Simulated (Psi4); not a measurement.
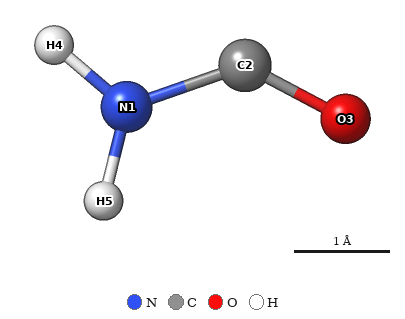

Figure 1. The structure as given in the input (ball-and-stick view, seen on its broad side; atoms are numbered from 1 in the order of the input). Bond lengths as drawn: C–N 1.32 Å, C–O 1.20 Å and H–N 1.01 to 1.02 Å.

## CH2NO: single-point calculation

CH2NO, multiplicity 2, computed with HF/6-311++G(2d,2p), UHF, DKH3 (Psi4 1.11).

The geometry comes from this level: GFN2-xTB.

Input file (calc.in):
```
memory 1600 MB

molecule system {
  0 2
  N     -0.63269920     0.55017486    -0.47186461
  C      1.50486450    -0.60374860     0.09762325
  O      2.10133766    -1.98462817     1.79661932
  H     -0.74128287     1.65152615    -2.01624329
  H     -2.23220119     0.38667576     0.59386533
  units au
}

set basis 6-311++G(2d,2p)
set reference uhf
set scf_type cd
set relativistic dkh
set dkh_order 3

energy("scf")
```

Run on 1 thread of Intel Xeon (Granite Rapids), 128 GiB of memory available, shared host.

Launch command:
```bash
psi4 calc.in calc.out -n 1
```

What the program printed:
```
Psi4 1.11 release

Relativistic analytic gradients are not implemented yet, re-routing to finite differences.

   => Loading Basis Set <=

    Name: 6-311++G(2D,2P)
    Role: ORBITAL
    Keyword: BASIS

         ---------------------------------------------------------
                                   SCF
                              UHF Reference
                        1 Threads,   1525 MiB Core
         ---------------------------------------------------------

  ==> Geometry <==

    Molecular point group: c1
    Full point group: C1

    Geometry (in Bohr), charge = 0, multiplicity = 2:

       Center              X                  Y                   Z               Mass
    ------------   -----------------  -----------------  -----------------  -----------------
         N           -1.537250749388     1.214301980960    -0.968692164176    14.003074004430
         C            0.600312950612     0.060378520960    -0.399204304176    12.000000000000
         O            1.196786110612    -1.320501049040     1.299791765824    15.994914619570
         H           -1.645834419388     2.315653270960    -2.513070844176     1.007825032230
         H           -3.136752739388     1.050802880960     0.097037775824     1.007825032230

  Running in c1 symmetry.

  Rotational constants: A =      4.54077  B =      0.36873  C =      0.34104 [cm^-1]
  Rotational constants: A = 136128.82267  B =  11054.21342  C =  10223.98444 [MHz]
  Nuclear repulsion =   64.457527929621492

  Charge       = 0
  Multiplicity = 2
  Electrons    = 23
  Nalpha       = 12
  Nbeta        = 11

  ==> Algorithm <==

  SCF Algorithm Type is CD.
  DIIS enabled.
  MOM disabled.
  Fractional occupation disabled.
  Guess Type is SAD.
  Energy threshold   = 1.00e-06
  Density threshold  = 1.00e-06
  Integral threshold = 1.00e-12

  ==> Primary Basis <==

  Basis Set: 6-311++G(2D,2P)
    Blend: 6-311++G(2D,2P)
    Number of shells: 45
    Number of basis functions: 101
    Number of Cartesian functions: 107
    Spherical Harmonics?: true
    Max angular momentum: 2

   => Loading Basis Set <=

    Name: (6-311++G(2D,2P) AUX)
    Role: DECON
    Keyword: BASIS_RELATIVISTIC

  ==> Integral Setup <==

  ==> CDJK: Cholesky-decomposed J/K Matrices <==

    J tasked:                     Yes
    K tasked:                     Yes
    wK tasked:                     No
    Integrals threads:              1
    Memory [MiB]:                1144
    Algorithm:                   Core
    Integral Cache:              NONE
    Schwarz Cutoff:             1E-12
    Cholesky tolerance:      1.00E-04
    No. Cholesky vectors:         423

    Computing 3-order Douglas-Kroll-Hess integrals.
    Adding Douglas-Kroll-Hess corrections to the potential integrals.
  Minimum eigenvalue in the overlap matrix is 7.2875493615E-04.
  Reciprocal condition number of the overlap matrix is 8.6924230437E-05.
    Using symmetric orthogonalization.

  ==> Pre-Iterations <==

  SCF Guess: Superposition of Atomic Densities via on-the-fly atomic UHF (no occupation information).

   -------------------------
    Irrep   Nso     Nmo
   -------------------------
     A        101     101
   -------------------------
    Total     101     101
   -------------------------

  ==> Iterations <==

                        Total Energy        Delta E     RMS |[F,P]|

   @UHF iter SAD:  -167.60055464152401   -1.67601e+02   0.00000e+00
   @UHF iter   1:  -168.34535109461245   -7.44796e-01   4.97862e-03 ADIIS/DIIS
   @UHF iter   2:  -168.41482681259134   -6.94757e-02   3.33493e-03 ADIIS/DIIS
   @UHF iter   3:  -168.45292484497227   -3.80980e-02   6.18748e-04 ADIIS/DIIS
   @UHF iter   4:  -168.45495179012804   -2.02695e-03   2.44922e-04 ADIIS/DIIS
   @UHF iter   5:  -168.45536856826345   -4.16778e-04   6.41782e-05 DIIS
   @UHF iter   6:  -168.45542202940629   -5.34611e-05   2.90979e-05 DIIS
   @UHF iter   7:  -168.45543549081128   -1.34614e-05   1.38013e-05 DIIS
   @UHF iter   8:  -168.45543943843148   -3.94762e-06   6.73107e-06 DIIS
   @UHF iter   9:  -168.45544088461139   -1.44618e-06   3.95131e-06 DIIS
   @UHF iter  10:  -168.45544160982396   -7.25213e-07   2.16074e-06 DIIS
   @UHF iter  11:  -168.45544184377201   -2.33948e-07   1.14822e-06 DIIS
   @UHF iter  12:  -168.45544190299941   -5.92274e-08   6.35259e-07 DIIS
  Energy and wave function converged.

  ==> Post-Iterations <==

   @Spin Contamination Metric:   1.257692412E-02
   @S^2 Expected:                7.500000000E-01
   @S^2 Observed:                7.625769241E-01
   @S   Expected:                5.000000000E-01
   @S   Observed:                5.000000000E-01

    Orbital Energies [Eh]
    ---------------------

    Alpha Occupied:

       1A    -20.585652     2A    -15.627215     3A    -11.366439
       4A     -1.428061     5A     -1.258826     6A     -0.853206
       7A     -0.759844     8A     -0.694209     9A     -0.600636
      10A     -0.597215    11A     -0.449773    12A     -0.384856

    Alpha Virtual:

      13A      0.033257    14A      0.058754    15A      0.106481
      16A      0.110068    17A      0.132590    18A      0.133802
      19A      0.170361    20A      0.189928    21A      0.226203
      22A      0.233761    23A      0.242046    24A      0.297056
      25A      0.309451    26A      0.337952    27A      0.339845
      28A      0.379989    29A      0.411163    30A      0.525003
      31A      0.593882    32A      0.639441    33A      0.684221
      34A      0.685113    35A      0.724504    36A      0.735883
      37A      0.822137    38A      0.858102    39A      0.864980
      40A      0.881158    41A      0.962647    42A      0.985978
      43A      1.053957    44A      1.075116    45A      1.096036
      46A      1.160619    47A      1.198302    48A      1.254649
      49A      1.328654    50A      1.354670    51A      1.359728
      52A      1.551053    53A      1.581207    54A      1.599399
      55A      1.663167    56A      1.681351    57A      1.742563
      58A      1.880554    59A      1.958892    60A      1.983337
      61A      2.000875    62A      2.044206    63A      2.149332
      64A      2.318734    65A      2.549624    66A      2.836155
      67A      3.022745    68A      3.127972    69A      3.136698
      70A      3.557980    71A      3.565909    72A      3.672401
      73A      3.679047    74A      3.760616    75A      3.860114
      76A      3.996668    77A      4.028681    78A      4.134723
      79A      4.188993    80A      4.310499    81A      4.358221
      82A      4.466690    83A      4.474594    84A      5.371979
      85A      5.396045    86A      5.423033    87A      5.471528
      88A      5.586380    89A      5.634818    90A      5.801155
      91A      6.033976    92A      6.294317    93A      6.625472
      94A      7.313850    95A      7.325736    96A      7.563831
      97A      7.664012    98A      7.732669    99A     24.968300
     100A     36.550636   101A     50.846547

    Beta Occupied:

       1A    -20.571744     2A    -15.623932     3A    -11.345154
       4A     -1.392786     5A     -1.238311     6A     -0.815331
       7A     -0.736653     8A     -0.655009     9A     -0.588234
      10A     -0.481787    11A     -0.450303

    Beta Virtual:

      12A      0.026880    13A      0.059568    14A      0.080320
      15A      0.112344    16A      0.123160    17A      0.134471
      18A      0.171460    19A      0.189660    20A      0.192844
      21A      0.238115    22A      0.242034    23A      0.246539
      24A      0.301662    25A      0.311872    26A      0.342557
      27A      0.343972    28A      0.389893    29A      0.426283
      30A      0.537785    31A      0.620876    32A      0.646635
      33A      0.695602    34A      0.719439    35A      0.745481
      36A      0.746713    37A      0.829591    38A      0.880603
      39A      0.887644    40A      0.901228    41A      0.972731
      42A      1.008637    43A      1.063136    44A      1.082001
      45A      1.106804    46A      1.170761    47A      1.202626
      48A      1.265811    49A      1.338678    50A      1.357459
      51A      1.390833    52A      1.568964    53A      1.594442
      54A      1.603513    55A      1.674322    56A      1.688855
      57A      1.754244    58A      1.898840    59A      1.971602
      60A      1.990402    61A      2.016240    62A      2.054908
      63A      2.162528    64A      2.326756    65A      2.578495
      66A      2.850123    67A      3.031820    68A      3.151034
      69A      3.157801    70A      3.590277    71A      3.600151
      72A      3.689871    73A      3.722153    74A      3.792258
      75A      3.869876    76A      3.997642    77A      4.033460
      78A      4.154543    79A      4.192609    80A      4.316871
      81A      4.364955    82A      4.469208    83A      4.475795
      84A      5.376698    85A      5.396851    86A      5.432483
      87A      5.479373    88A      5.591645    89A      5.654684
      90A      5.819059    91A      6.039380    92A      6.298326
      93A      6.635255    94A      7.342854    95A      7.355959
      96A      7.571819    97A      7.694544    98A      7.747748
      99A     24.984508   100A     36.553767   101A     50.854963

    Final Occupation by Irrep:
              A
    DOCC [    11 ]
    SOCC [     1 ]
    NA   [    12 ]
    NB   [    11 ]

  @UHF Final Energy:  -168.45544190299941

   => Energetics <=

    Nuclear Repulsion Energy =             64.4575279296214916
    One-Electron Energy =                -357.3208073321629854
    Two-Electron Energy =                 124.4078374995420688
    Total Energy =                       -168.4554419029994108

  UHF NO Occupations:
  HONO-2 :   10  A 1.9992410
  HONO-1 :   11  A 1.9954265
  HONO-0 :   12  A 1.0000000
  LUNO+0 :   13  A 0.0045735
  LUNO+1 :   14  A 0.0007590
  LUNO+2 :   15  A 0.0006263
  LUNO+3 :   16  A 0.0001910

Computation Completed

Properties will be evaluated at   0.000000,   0.000000,   0.000000 [a0]

Properties computed using the SCF density matrix

 Multipole Moments:

 ------------------------------------------------------------------------------------
     Multipole            Electronic (a.u.)      Nuclear  (a.u.)        Total (a.u.)
 ------------------------------------------------------------------------------------

 L = 1.  Multiply by 2.5417464519 to convert [e a0] to [Debye]
 Dipole X            :          1.2232450           -2.3671758           -1.1439308
 Dipole Y            :         -0.7072116            1.6648328            0.9576212
 Dipole Z            :          0.3941533           -1.1937699           -0.7996167
 Magnitude           :                                                    1.6926319

 ------------------------------------------------------------------------------------

	total time  =          2 seconds =       0.03 minutes

    Psi4 run time: 0:00:01.72
```

Summary:

- outcome: converged
- total energy: −168.455442 hartree
- basis functions: 101
- ⟨S²⟩: 0.763
- dipole moment: 4.30 D
- wall time: 2.5 s
- peak memory: 0.22 GiB
